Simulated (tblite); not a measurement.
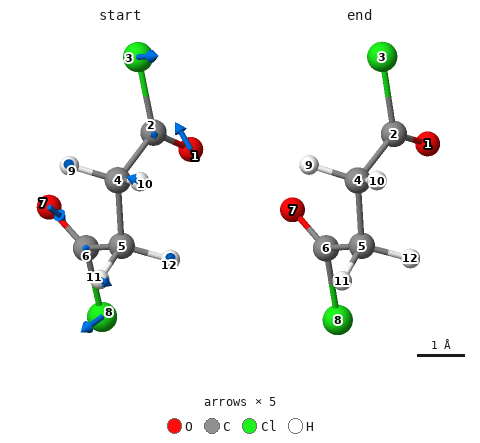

The structure of C₄H₄Cl₂O₂ before (left) and after (right) a relaxation, at one scale. The blue arrows give the displacements, magnified 5 times.

Style: ball-and-stick. Shown from a free direction.

Computed with GFN2-xTB geometry optimisation, gas phase (tblite 0.8.0). 

**Describe what moved and what it gained.**

Over 30 geometry steps the energy falls by 27.4 kJ/mol. The largest moves after the best rigid fit, 0.14 Å, are those of O1 and Cl8. Largest moves by element: O 0.14 Å, Cl 0.14 Å, H 0.06 Å, C 0.03 Å. Some distances before and after: O1–C2 1.237 → 1.183 Å, C2–Cl3 1.719 → 1.764 Å, C6–O7 1.229 → 1.183 Å, C2–C4 1.518 → 1.499 Å. Among the angles between lasting bonds that change: O1–C2–C4 121.0° → 128.0°, O1–C2–Cl3 126.6° → 120.5°, C5–C6–O7 122.6° → 127.9°. The run took 0.33 s on 1 thread of Intel(R) Xeon(R) Platinum 8259CL CPU @ 2.50GHz, on a shared host.
